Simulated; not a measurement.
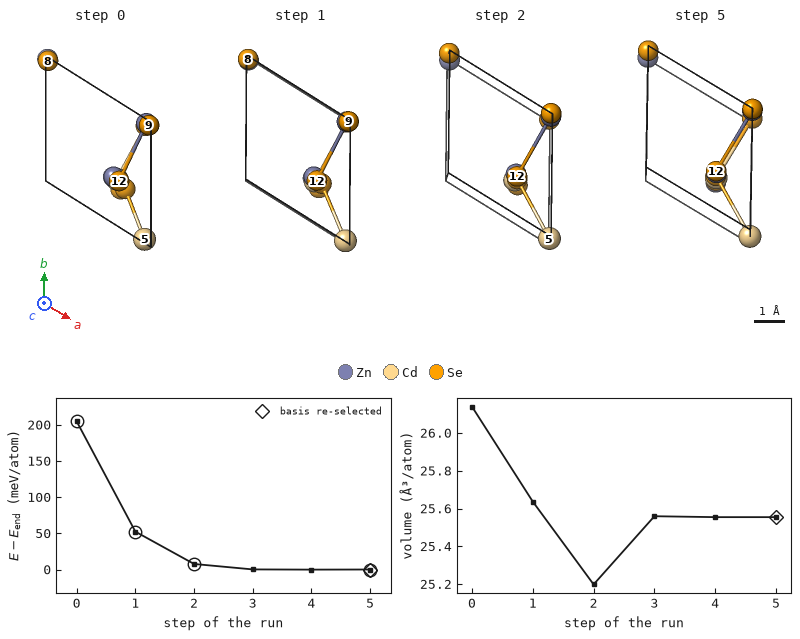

Frames of a relaxation of a crystal of Zn$_{2}$CdSe$_{3}$ (a generated structure, set up in P1) (coarse preliminary run), marked on the history of the run. Style: ball-and-stick. Shown: the cell of the calculation, along the c axis.

All numbers below come from DFT PBE, scalar-relativistic, plane waves, PAW.

Input
```yaml
crystal:
  lattice:
    - [4.2459077252, -0.0880854074, 0.0451458328]
    - [-2.1992380631, 3.6614343746, -0.0947893073]
    - [0.2240234895, -0.4137909969, 20.4417637087]
  atoms:
    - { symbol: Zn, position: [0.0176216403, -0.0167795685, 0.1535252932] }
    - { symbol: Zn, position: [-0.0435039788, -0.033191639, 0.8379918766] }
    - { symbol: Zn, position: [0.6466150518, 0.3744290537, 0.6761714417] }
    - { symbol: Zn, position: [0.6417235129, 0.3723315582, 1.0056325793] }
    - { symbol: Cd, position: [-0.0609068015, 0.0302435117, 0.5088520391] }
    - { symbol: Cd, position: [0.6776741556, 0.3722086553, 0.3246098881] }
    - { symbol: Se, position: [-0.0481495614, -0.0549612946, 0.2679967977] }
    - { symbol: Se, position: [0.0220665057, -0.0263141255, 0.6375252551] }
    - { symbol: Se, position: [-0.0182278185, -0.0343132292, 0.9587499885] }
    - { symbol: Se, position: [0.7123165592, 0.3115570696, 0.1249805876] }
    - { symbol: Se, position: [0.7552577186, 0.3359568427, 0.4578044564] }
    - { symbol: Se, position: [0.6975130161, 0.3688331655, 0.7978817967] }
basis:
  ecutwfc: 420
kpoints:
  mp_grid: { grid: [6, 6, 1] }
hamiltonian:
  xc: pbe
scf:
  occupations: { method: gaussian, width: 0.1 }
  lower_state_search: "off"
output:
  forces: true
  stress: true
  eigenvalues: true
relax:
  adjacent_minimum: "off"
  f_tol: 0.025
  max_steps: 60
  cell: { stress_tol: 0.25 }
```

Launched with:
```bash
dft run input.yaml --threads 4 --pin off --max-ram 8192MiB --backend cpu --events-out ev --progress --plain --runs-dir out
```

> What happens along the run?

The atom that moves furthest relative to the cell is Se11 (0.37 Å along −a). Largest moves by element: Se 0.37 Å, Cd 0.33 Å, Zn 0.30 Å. The drawn cell changes as follows: a 4.247 → 4.147 Å (−2.3 %), b 4.272 → 4.148 Å (−2.9 %), c 20.447 → 20.587 Å (+0.7 %), α 92.6° → 90.0°, β 88.7° → 90.0°, γ 122.2° → 120.0°; the volume changes by −2.2 %. Some distances before and after: Cd5–Se11 3.155 → 2.627 Å, Cd5–Se11 (another image) 2.156 → 2.628 Å, Zn3–Se8 2.971 → 2.522 Å, Zn4–Se9 2.913 → 2.522 Å. Among the angles between lasting bonds that change: Se8–Cd5–Se11 132.1° → 114.5°, Se11–Cd5–Se11 87.5° → 104.2°, Cd5–Se11–Cd5 87.5° → 104.2°. The space group, which depends on the tolerance, stays P1 (No. 1). After 4 accepted moves (5 points after the start) the energy has fallen by 205 meV per atom. Largest force component: 4.7 eV/Å at the start, 0.023 eV/Å at the end. Pressure: 1.99 GPa at the start and 0.01 GPa at the end. At 1 point the geometry stayed and the basis and grid were re-selected for the new cell (energy shift of 0.2 meV per atom at most each time). The run took 2.5 min on 4 threads of Arm Neoverse V2, with other jobs on the host, peak memory 1.4 GiB. Energy changes below include the shifts from bases selected anew. From step 0 to 1: Se11 moves most (0.19 Å), volume −1.9 %, energy −152 meV per atom. From step 1 to 2: Se11 moves most (0.19 Å), volume −1.7 %, energy −44.7 meV per atom. From step 2 to 5: Se10 moves most (0.15 Å), volume +1.4 %, energy −7.6 meV per atom.
